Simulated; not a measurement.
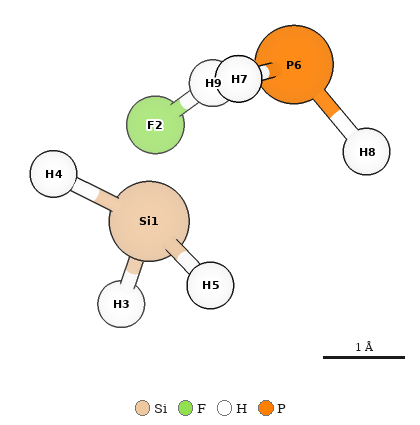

The structure as given in the input (ball-and-stick view, seen at a tilt; atoms are numbered from 1 in the order of the input). Bond lengths as drawn: F–H 1.12 Å, H–P 1.42 Å and H–Si 1.48 to 1.50 Å.

**Run report: SiPH6F, molecular dynamics (part 1 of 5)**

SiPH6F, computed with RKS PBE0/def2-SVP.

It belongs to a series of runs on one base structure; here: dynamics from the highest image of the converged band. Figures and captions count atoms from 1; the log counts them from 0 in places.

## Input file
```yaml
crystal:
  periodic: [false, false, false]
  atoms:
    - { symbol: Si, position_ang: [-0.208771, -0.148828, 0.049529] }
    - { symbol: F, position_ang: [0.027124, 0.902253, 1.647562] }
    - { symbol: H, position_ang: [1.253715, -0.420714, 0.174238] }
    - { symbol: H, position_ang: [-0.508773, 0.976242, -0.870717] }
    - { symbol: H, position_ang: [-0.715448, -1.423706, -0.553823] }
    - { symbol: P, position_ang: [-2.536818, -0.184937, 1.458889] }
    - { symbol: H, position_ang: [-2.961856, -0.049092, 0.110293] }
    - { symbol: H, position_ang: [-2.336047, -1.590638, 1.458156] }
    - { symbol: H, position_ang: [-1.051726, 0.627321, 1.769975] }
basis:
  gaussian: { orbitals: def2-SVP }
hamiltonian:
  xc: pbe0
md:
  timestep: 0.5
  n_steps: 200
  ensemble: nve
  temperature: 300.0
  initial_velocities: maxwell_boltzmann
  seed: 3844
```

Hardware: 1 thread of Arm Neoverse N1, 24 GiB of memory available, shared host.

Launched with:
```bash
dft run input.yaml --threads 1 --pin off --max-ram 2048MiB --backend cpu --events-out ev --progress --plain --runs-dir out
```

## Log
```
Engine: dft, aarch64-unknown-linux-gnu
Functional definition: PBE0
  parameter a = 0.25
  parameter kappa = 0.804
  parameter beta = 0.06672455060314922
  exchange = (1 - a)*pbe_x(kappa = kappa, mu = beta*pi^2/3) + a*exact_x
  correlation = pbe_c(beta = beta)
821 factors; integrals over basis functions are off by at most 3.2e-4 eV
mean field evaluation 1: about -19961.1273 eV, gradient 2.3e1 eV
mean field evaluation 2: about -19960.3517 eV, gradient 3.4e1 eV
mean field evaluation 4: about -19962.0724 eV, gradient 9.1e-1 eV
mean field evaluation 8: about -19962.0777 eV, gradient 8.7e-3 eV
mean field -19962.07767870 eV, -733.5928239101 hartree, gradient 5.1e-5 eV, S^2 0.000000; 0 other end points of the search recorded, 0 dependent functions left out
the calculation of the forces begins
reference -19962.07770167 eV, -733.5928247541 hartree; 22, 22 occupied and 58, 58 virtual orbitals, 821 factors
md step     0: t =     0.00 fs  T =   300.0 K  F+E_penalty+E_count = -19962.07767870 eV  E_kin = 0.271446 eV  conserved = -19961.80623270 eV  (22 SCF iters)
these checks for a lower state are left out or cut short: starts, cluster_reference, orbital_swaps, neighbouring_geometries, increment
821 factors; integrals over basis functions are off by at most 3.2e-4 eV
mean field evaluation 16: about -19962.0734 eV, gradient 2.3e-2 eV
mean field -19962.07338024 eV, -733.5926659445 hartree, gradient 1.2e-5 eV, S^2 0.000000; 0 other end points of the search recorded, 0 dependent functions left out
the calculation of the forces begins
reference -19962.07340319 eV, -733.5926667878 hartree; 22, 22 occupied and 58, 58 virtual orbitals, 821 factors
md step     1: t =     0.50 fs  T =   295.3 K  F+E_penalty+E_count = -19962.07338024 eV  E_kin = 0.267166 eV  conserved = -19961.80621428 eV  (24 SCF iters)
[... from here on the SCF iterations and repeated set-up lines of each step are left out, up to the last step ...]
md step     2: t =     1.00 fs  T =   282.6 K  F+E_penalty+E_count = -19962.06183548 eV  E_kin = 0.255723 eV  conserved = -19961.80611248 eV  (24 SCF iters)
md step     3: t =     1.50 fs  T =   263.9 K  F+E_penalty+E_count = -19962.04476060 eV  E_kin = 0.238818 eV  conserved = -19961.80594293 eV  (24 SCF iters)
md step     4: t =     2.00 fs  T =   242.2 K  F+E_penalty+E_count = -19962.02492441 eV  E_kin = 0.219186 eV  conserved = -19961.80573879 eV  (24 SCF iters)
md step     5: t =     2.50 fs  T =   221.1 K  F+E_penalty+E_count = -19962.00562371 eV  E_kin = 0.200079 eV  conserved = -19961.80554473 eV  (24 SCF iters)
md step     6: t =     3.00 fs  T =   204.0 K  F+E_penalty+E_count = -19961.98999000 eV  E_kin = 0.184586 eV  conserved = -19961.80540360 eV  (24 SCF iters)
md step     7: t =     3.50 fs  T =   193.4 K  F+E_penalty+E_count = -19961.98031196 eV  E_kin = 0.174966 eV  conserved = -19961.80534621 eV  (24 SCF iters)
md step     8: t =     4.00 fs  T =   190.3 K  F+E_penalty+E_count = -19961.97756152 eV  E_kin = 0.172181 eV  conserved = -19961.80538028 eV  (24 SCF iters)
md step     9: t =     4.50 fs  T =   194.3 K  F+E_penalty+E_count = -19961.98126680 eV  E_kin = 0.175777 eV  conserved = -19961.80549017 eV  (23 SCF iters)
md step    10: t =     5.00 fs  T =   203.5 K  F+E_penalty+E_count = -19961.98974561 eV  E_kin = 0.184102 eV  conserved = -19961.80564376 eV  (23 SCF iters)
md step    11: t =     5.50 fs  T =   215.3 K  F+E_penalty+E_count = -19962.00059783 eV  E_kin = 0.194795 eV  conserved = -19961.80580325 eV  (23 SCF iters)
md step    12: t =     6.00 fs  T =   227.0 K  F+E_penalty+E_count = -19962.01129171 eV  E_kin = 0.205356 eV  conserved = -19961.80593584 eV  (23 SCF iters)
md step    13: t =     6.50 fs  T =   236.1 K  F+E_penalty+E_count = -19962.01968753 eV  E_kin = 0.213669 eV  conserved = -19961.80601881 eV  (23 SCF iters)
md step    14: t =     7.00 fs  T =   241.3 K  F+E_penalty+E_count = -19962.02440596 eV  E_kin = 0.218364 eV  conserved = -19961.80604167 eV  (23 SCF iters)
md step    15: t =     7.50 fs  T =   242.0 K  F+E_penalty+E_count = -19962.02500983 eV  E_kin = 0.219004 eV  conserved = -19961.80600548 eV  (23 SCF iters)
md step    16: t =     8.00 fs  T =   238.8 K  F+E_penalty+E_count = -19962.02200856 eV  E_kin = 0.216091 eV  conserved = -19961.80591779 eV  (23 SCF iters)
md step    17: t =     8.50 fs  T =   233.1 K  F+E_penalty+E_count = -19962.01672791 eV  E_kin = 0.210932 eV  conserved = -19961.80579609 eV  (23 SCF iters)
md step    18: t =     9.00 fs  T =   227.0 K  F+E_penalty+E_count = -19962.01106111 eV  E_kin = 0.205403 eV  conserved = -19961.80565834 eV  (23 SCF iters)
md step    19: t =     9.50 fs  T =   222.9 K  F+E_penalty+E_count = -19962.00716781 eV  E_kin = 0.201643 eV  conserved = -19961.80552504 eV  (23 SCF iters)
md step    20: t =    10.00 fs  T =   223.0 K  F+E_penalty+E_count = -19962.00714740 eV  E_kin = 0.201732 eV  conserved = -19961.80541551 eV  (23 SCF iters)
md step    21: t =    10.50 fs  T =   229.2 K  F+E_penalty+E_count = -19962.01273514 eV  E_kin = 0.207390 eV  conserved = -19961.80534469 eV  (24 SCF iters)
md step    22: t =    11.00 fs  T =   242.8 K  F+E_penalty+E_count = -19962.02505719 eV  E_kin = 0.219734 eV  conserved = -19961.80532287 eV  (24 SCF iters)
md step    23: t =    11.50 fs  T =   264.3 K  F+E_penalty+E_count = -19962.04446385 eV  E_kin = 0.239109 eV  conserved = -19961.80535483 eV  (24 SCF iters)
md step    24: t =    12.00 fs  T =   292.9 K  F+E_penalty+E_count = -19962.07045382 eV  E_kin = 0.265014 eV  conserved = -19961.80543976 eV  (23 SCF iters)
md step    25: t =    12.50 fs  T =   327.3 K  F+E_penalty+E_count = -19962.10169253 eV  E_kin = 0.296122 eV  conserved = -19961.80557096 eV  (23 SCF iters)
md step    26: t =    13.00 fs  T =   365.1 K  F+E_penalty+E_count = -19962.13612655 eV  E_kin = 0.330390 eV  conserved = -19961.80573631 eV  (23 SCF iters)
md step    27: t =    13.50 fs  T =   403.7 K  F+E_penalty+E_count = -19962.17119475 eV  E_kin = 0.365279 eV  conserved = -19961.80591589 eV  (23 SCF iters)
md step    28: t =    14.00 fs  T =   439.9 K  F+E_penalty+E_count = -19962.20415126 eV  E_kin = 0.398069 eV  conserved = -19961.80608238 eV  (23 SCF iters)
md step    29: t =    14.50 fs  T =   471.2 K  F+E_penalty+E_count = -19962.23250836 eV  E_kin = 0.426307 eV  conserved = -19961.80620146 eV  (23 SCF iters)
md step    30: t =    15.00 fs  T =   495.5 K  F+E_penalty+E_count = -19962.25458616 eV  E_kin = 0.448353 eV  conserved = -19961.80623323 eV  (23 SCF iters)
md step    31: t =    15.50 fs  T =   512.8 K  F+E_penalty+E_count = -19962.27010030 eV  E_kin = 0.463951 eV  conserved = -19961.80614958 eV  (23 SCF iters)
md step    32: t =    16.00 fs  T =   524.5 K  F+E_penalty+E_count = -19962.28056775 eV  E_kin = 0.474616 eV  conserved = -19961.80595159 eV  (23 SCF iters)
md step    33: t =    16.50 fs  T =   534.4 K  F+E_penalty+E_count = -19962.28922838 eV  E_kin = 0.483539 eV  conserved = -19961.80568948 eV  (23 SCF iters)
md step    34: t =    17.00 fs  T =   546.8 K  F+E_penalty+E_count = -19962.30022521 eV  E_kin = 0.494766 eV  conserved = -19961.80545889 eV  (23 SCF iters)
md step    35: t =    17.50 fs  T =   565.6 K  F+E_penalty+E_count = -19962.31715659 eV  E_kin = 0.511800 eV  conserved = -19961.80535610 eV  (23 SCF iters)
md step    36: t =    18.00 fs  T =   592.6 K  F+E_penalty+E_count = -19962.34164824 eV  E_kin = 0.536227 eV  conserved = -19961.80542171 eV  (23 SCF iters)
md step    37: t =    18.50 fs  T =   626.8 K  F+E_penalty+E_count = -19962.37276378 eV  E_kin = 0.567147 eV  conserved = -19961.80561631 eV  (23 SCF iters)
md step    38: t =    19.00 fs  T =   665.0 K  F+E_penalty+E_count = -19962.40759749 eV  E_kin = 0.601747 eV  conserved = -19961.80585053 eV  (24 SCF iters)
md step    39: t =    19.50 fs  T =   703.5 K  F+E_penalty+E_count = -19962.44261770 eV  E_kin = 0.636578 eV  conserved = -19961.80603934 eV  (23 SCF iters)
md step    40: t =    20.00 fs  T =   739.2 K  F+E_penalty+E_count = -19962.47496647 eV  E_kin = 0.668829 eV  conserved = -19961.80613751 eV  (23 SCF iters)
md step    41: t =    20.50 fs  T =   770.4 K  F+E_penalty+E_count = -19962.50317428 eV  E_kin = 0.697032 eV  conserved = -19961.80614206 eV  (23 SCF iters)
md step    42: t =    21.00 fs  T =   797.0 K  F+E_penalty+E_count = -19962.52722321 eV  E_kin = 0.721146 eV  conserved = -19961.80607701 eV  (23 SCF iters)
md step    43: t =    21.50 fs  T =   820.3 K  F+E_penalty+E_count = -19962.54817151 eV  E_kin = 0.742193 eV  conserved = -19961.80597868 eV  (23 SCF iters)
md step    44: t =    22.00 fs  T =   841.8 K  F+E_penalty+E_count = -19962.56757673 eV  E_kin = 0.761692 eV  conserved = -19961.80588512 eV  (23 SCF iters)
md step    45: t =    22.50 fs  T =   863.2 K  F+E_penalty+E_count = -19962.58688762 eV  E_kin = 0.781058 eV  conserved = -19961.80583006 eV  (23 SCF iters)
md step    46: t =    23.00 fs  T =   885.4 K  F+E_penalty+E_count = -19962.60692637 eV  E_kin = 0.801094 eV  conserved = -19961.80583284 eV  (23 SCF iters)
md step    47: t =    23.50 fs  T =   908.2 K  F+E_penalty+E_count = -19962.62760566 eV  E_kin = 0.821718 eV  conserved = -19961.80588793 eV  (23 SCF iters)
md step    48: t =    24.00 fs  T =   930.7 K  F+E_penalty+E_count = -19962.64804454 eV  E_kin = 0.842087 eV  conserved = -19961.80595770 eV  (23 SCF iters)
md step    49: t =    24.50 fs  T =   951.8 K  F+E_penalty+E_count = -19962.66719004 eV  E_kin = 0.861214 eV  conserved = -19961.80597576 eV  (23 SCF iters)
md step    50: t =    25.00 fs  T =   971.4 K  F+E_penalty+E_count = -19962.68483336 eV  E_kin = 0.878952 eV  conserved = -19961.80588124 eV  (23 SCF iters)
md step    51: t =    25.50 fs  T =   991.2 K  F+E_penalty+E_count = -19962.70248921 eV  E_kin = 0.896815 eV  conserved = -19961.80567451 eV  (23 SCF iters)
md step    52: t =    26.00 fs  T =  1014.4 K  F+E_penalty+E_count = -19962.72331173 eV  E_kin = 0.917857 eV  conserved = -19961.80545501 eV  (23 SCF iters)
md step    53: t =    26.50 fs  T =  1044.6 K  F+E_penalty+E_count = -19962.75056595 eV  E_kin = 0.945190 eV  conserved = -19961.80537551 eV  (23 SCF iters)
md step    54: t =    27.00 fs  T =  1082.9 K  F+E_penalty+E_count = -19962.78537319 eV  E_kin = 0.979851 eV  conserved = -19961.80552185 eV  (23 SCF iters)
md step    55: t =    27.50 fs  T =  1126.9 K  F+E_penalty+E_count = -19962.82547841 eV  E_kin = 1.019650 eV  conserved = -19961.80582850 eV  (23 SCF iters)
md step    56: t =    28.00 fs  T =  1171.6 K  F+E_penalty+E_count = -19962.86623023 eV  E_kin = 1.060104 eV  conserved = -19961.80612654 eV  (23 SCF iters)
md step    57: t =    28.50 fs  T =  1212.2 K  F+E_penalty+E_count = -19962.90308095 eV  E_kin = 1.096807 eV  conserved = -19961.80627384 eV  (23 SCF iters)
md step    58: t =    29.00 fs  T =  1246.1 K  F+E_penalty+E_count = -19962.93374500 eV  E_kin = 1.127509 eV  conserved = -19961.80623589 eV  (23 SCF iters)
md step    59: t =    29.50 fs  T =  1274.0 K  F+E_penalty+E_count = -19962.95878847 eV  E_kin = 1.152718 eV  conserved = -19961.80607022 eV  (24 SCF iters)
md step    60: t =    30.00 fs  T =  1298.5 K  F+E_penalty+E_count = -19962.98078515 eV  E_kin = 1.174913 eV  conserved = -19961.80587192 eV  (23 SCF iters)
md step    61: t =    30.50 fs  T =  1323.1 K  F+E_penalty+E_count = -19963.00286745 eV  E_kin = 1.197147 eV  conserved = -19961.80572093 eV  (23 SCF iters)
md step    62: t =    31.00 fs  T =  1350.3 K  F+E_penalty+E_count = -19963.02743214 eV  E_kin = 1.221766 eV  conserved = -19961.80566568 eV  (23 SCF iters)
md step    63: t =    31.50 fs  T =  1381.1 K  F+E_penalty+E_count = -19963.05534302 eV  E_kin = 1.249624 eV  conserved = -19961.80571863 eV  (23 SCF iters)
md step    64: t =    32.00 fs  T =  1414.5 K  F+E_penalty+E_count = -19963.08573123 eV  E_kin = 1.279875 eV  conserved = -19961.80585575 eV  (24 SCF iters)
md step    65: t =    32.50 fs  T =  1448.2 K  F+E_penalty+E_count = -19963.11641785 eV  E_kin = 1.310404 eV  conserved = -19961.80601368 eV  (23 SCF iters)
md step    66: t =    33.00 fs  T =  1479.7 K  F+E_penalty+E_count = -19963.14495880 eV  E_kin = 1.338858 eV  conserved = -19961.80610128 eV  (23 SCF iters)
md step    67: t =    33.50 fs  T =  1507.5 K  F+E_penalty+E_count = -19963.17008500 eV  E_kin = 1.364045 eV  conserved = -19961.80604007 eV  (23 SCF iters)
md step    68: t =    34.00 fs  T =  1532.9 K  F+E_penalty+E_count = -19963.19284210 eV  E_kin = 1.387002 eV  conserved = -19961.80583990 eV  (23 SCF iters)
md step    69: t =    34.50 fs  T =  1559.1 K  F+E_penalty+E_count = -19963.21634712 eV  E_kin = 1.410709 eV  conserved = -19961.80563829 eV  (23 SCF iters)
md step    70: t =    35.00 fs  T =  1589.3 K  F+E_penalty+E_count = -19963.24366376 eV  E_kin = 1.438039 eV  conserved = -19961.80562507 eV  (23 SCF iters)
md step    71: t =    35.50 fs  T =  1623.7 K  F+E_penalty+E_count = -19963.27499657 eV  E_kin = 1.469123 eV  conserved = -19961.80587342 eV  (23 SCF iters)
md step    72: t =    36.00 fs  T =  1658.2 K  F+E_penalty+E_count = -19963.30663867 eV  E_kin = 1.500385 eV  conserved = -19961.80625362 eV  (23 SCF iters)
md step    73: t =    36.50 fs  T =  1686.9 K  F+E_penalty+E_count = -19963.33288096 eV  E_kin = 1.526341 eV  conserved = -19961.80653957 eV  (23 SCF iters)
md step    74: t =    37.00 fs  T =  1705.1 K  F+E_penalty+E_count = -19963.34937521 eV  E_kin = 1.542789 eV  conserved = -19961.80658669 eV  (23 SCF iters)
md step    75: t =    37.50 fs  T =  1711.9 K  F+E_penalty+E_count = -19963.35537408 eV  E_kin = 1.548968 eV  conserved = -19961.80640648 eV  (23 SCF iters)
md step    76: t =    38.00 fs  T =  1710.4 K  F+E_penalty+E_count = -19963.35367025 eV  E_kin = 1.547559 eV  conserved = -19961.80611083 eV  (23 SCF iters)
md step    77: t =    38.50 fs  T =  1705.4 K  F+E_penalty+E_count = -19963.34890295 eV  E_kin = 1.543068 eV  conserved = -19961.80583515 eV  (23 SCF iters)
md step    78: t =    39.00 fs  T =  1701.8 K  F+E_penalty+E_count = -19963.34546446 eV  E_kin = 1.539787 eV  conserved = -19961.80567716 eV  (23 SCF iters)
md step    79: t =    39.50 fs  T =  1702.3 K  F+E_penalty+E_count = -19963.34591832 eV  E_kin = 1.540236 eV  conserved = -19961.80568245 eV  (23 SCF iters)
md step    80: t =    40.00 fs  T =  1706.9 K  F+E_penalty+E_count = -19963.35026772 eV  E_kin = 1.544431 eV  conserved = -19961.80583624 eV  (24 SCF iters)
md step    81: t =    40.50 fs  T =  1713.2 K  F+E_penalty+E_count = -19963.35617890 eV  E_kin = 1.550110 eV  conserved = -19961.80606920 eV  (23 SCF iters)
md step    82: t =    41.00 fs  T =  1717.3 K  F+E_penalty+E_count = -19963.36012326 eV  E_kin = 1.553860 eV  conserved = -19961.80626332 eV  (23 SCF iters)
md step    83: t =    41.50 fs  T =  1716.3 K  F+E_penalty+E_count = -19963.35924250 eV  E_kin = 1.552949 eV  conserved = -19961.80629379 eV  (23 SCF iters)
md step    84: t =    42.00 fs  T =  1709.9 K  F+E_penalty+E_count = -19963.35323828 eV  E_kin = 1.547129 eV  conserved = -19961.80610931 eV  (23 SCF iters)
md step    85: t =    42.50 fs  T =  1701.1 K  F+E_penalty+E_count = -19963.34503770 eV  E_kin = 1.539224 eV  conserved = -19961.80581342 eV  (23 SCF iters)
md step    86: t =    43.00 fs  T =  1694.8 K  F+E_penalty+E_count = -19963.33913849 eV  E_kin = 1.533504 eV  conserved = -19961.80563462 eV  (23 SCF iters)
md step    87: t =    43.50 fs  T =  1693.6 K  F+E_penalty+E_count = -19963.33818479 eV  E_kin = 1.532433 eV  conserved = -19961.80575191 eV  (23 SCF iters)
md step    88: t =    44.00 fs  T =  1695.6 K  F+E_penalty+E_count = -19963.34036066 eV  E_kin = 1.534239 eV  conserved = -19961.80612160 eV  (23 SCF iters)
md step    89: t =    44.50 fs  T =  1694.8 K  F+E_penalty+E_count = -19963.34003354 eV  E_kin = 1.533519 eV  conserved = -19961.80651408 eV  (23 SCF iters)
md step    90: t =    45.00 fs  T =  1684.8 K  F+E_penalty+E_count = -19963.33116827 eV  E_kin = 1.524463 eV  conserved = -19961.80670543 eV  (23 SCF iters)
md step    91: t =    45.50 fs  T =  1662.3 K  F+E_penalty+E_count = -19963.31073002 eV  E_kin = 1.504099 eV  conserved = -19961.80663091 eV  (23 SCF iters)
md step    92: t =    46.00 fs  T =  1628.5 K  F+E_penalty+E_count = -19963.27986248 eV  E_kin = 1.473515 eV  conserved = -19961.80634746 eV  (23 SCF iters)
md step    93: t =    46.50 fs  T =  1588.1 K  F+E_penalty+E_count = -19963.24292876 eV  E_kin = 1.436935 eV  conserved = -19961.80599326 eV  (22 SCF iters)
md step    94: t =    47.00 fs  T =  1547.0 K  F+E_penalty+E_count = -19963.20545068 eV  E_kin = 1.399757 eV  conserved = -19961.80569340 eV  (23 SCF iters)
md step    95: t =    47.50 fs  T =  1510.3 K  F+E_penalty+E_count = -19963.17211937 eV  E_kin = 1.366585 eV  conserved = -19961.80553458 eV  (23 SCF iters)
md step    96: t =    48.00 fs  T =  1480.8 K  F+E_penalty+E_count = -19963.14540107 eV  E_kin = 1.339850 eV  conserved = -19961.80555132 eV  (23 SCF iters)
md step    97: t =    48.50 fs  T =  1458.1 K  F+E_penalty+E_count = -19963.12500809 eV  E_kin = 1.319293 eV  conserved = -19961.80571475 eV  (23 SCF iters)
md step    98: t =    49.00 fs  T =  1439.5 K  F+E_penalty+E_count = -19963.10840896 eV  E_kin = 1.302481 eV  conserved = -19961.80592799 eV  (23 SCF iters)
md step    99: t =    49.50 fs  T =  1421.6 K  F+E_penalty+E_count = -19963.09238584 eV  E_kin = 1.286333 eV  conserved = -19961.80605277 eV  (23 SCF iters)
md step   100: t =    50.00 fs  T =  1402.7 K  F+E_penalty+E_count = -19963.07514808 eV  E_kin = 1.269161 eV  conserved = -19961.80598741 eV  (23 SCF iters)
md step   101: t =    50.50 fs  T =  1383.7 K  F+E_penalty+E_count = -19963.05778485 eV  E_kin = 1.252019 eV  conserved = -19961.80576584 eV  (24 SCF iters)
md step   102: t =    51.00 fs  T =  1368.3 K  F+E_penalty+E_count = -19963.04363901 eV  E_kin = 1.238070 eV  conserved = -19961.80556908 eV  (23 SCF iters)
md step   103: t =    51.50 fs  T =  1359.3 K  F+E_penalty+E_count = -19963.03551897 eV  E_kin = 1.229914 eV  conserved = -19961.80560458 eV  (23 SCF iters)
md step   104: t =    52.00 fs  T =  1356.0 K  F+E_penalty+E_count = -19963.03280884 eV  E_kin = 1.226930 eV  conserved = -19961.80587881 eV  (23 SCF iters)
md step   105: t =    52.50 fs  T =  1354.0 K  F+E_penalty+E_count = -19963.03133921 eV  E_kin = 1.225140 eV  conserved = -19961.80619933 eV  (23 SCF iters)
md step   106: t =    53.00 fs  T =  1348.2 K  F+E_penalty+E_count = -19963.02622555 eV  E_kin = 1.219874 eV  conserved = -19961.80635205 eV  (23 SCF iters)
md step   107: t =    53.50 fs  T =  1336.1 K  F+E_penalty+E_count = -19963.01515180 eV  E_kin = 1.208908 eV  conserved = -19961.80624420 eV  (23 SCF iters)
md step   108: t =    54.00 fs  T =  1319.3 K  F+E_penalty+E_count = -19962.99971648 eV  E_kin = 1.193762 eV  conserved = -19961.80595455 eV  (23 SCF iters)
md step   109: t =    54.50 fs  T =  1302.8 K  F+E_penalty+E_count = -19962.98439427 eV  E_kin = 1.178772 eV  conserved = -19961.80562198 eV  (23 SCF iters)
md step   110: t =    55.00 fs  T =  1292.0 K  F+E_penalty+E_count = -19962.97441244 eV  E_kin = 1.169040 eV  conserved = -19961.80537215 eV  (23 SCF iters)
md step   111: t =    55.50 fs  T =  1291.4 K  F+E_penalty+E_count = -19962.97374326 eV  E_kin = 1.168462 eV  conserved = -19961.80528083 eV  (23 SCF iters)
md step   112: t =    56.00 fs  T =  1302.4 K  F+E_penalty+E_count = -19962.98384993 eV  E_kin = 1.178482 eV  conserved = -19961.80536798 eV  (23 SCF iters)
```

The PBE0/def2-SVP dynamics run behind this (9 atoms in its input) took 13 min of wall time on one thread of Arm Neoverse N1. The machine was shared, so the time is rough. The program was a development build.
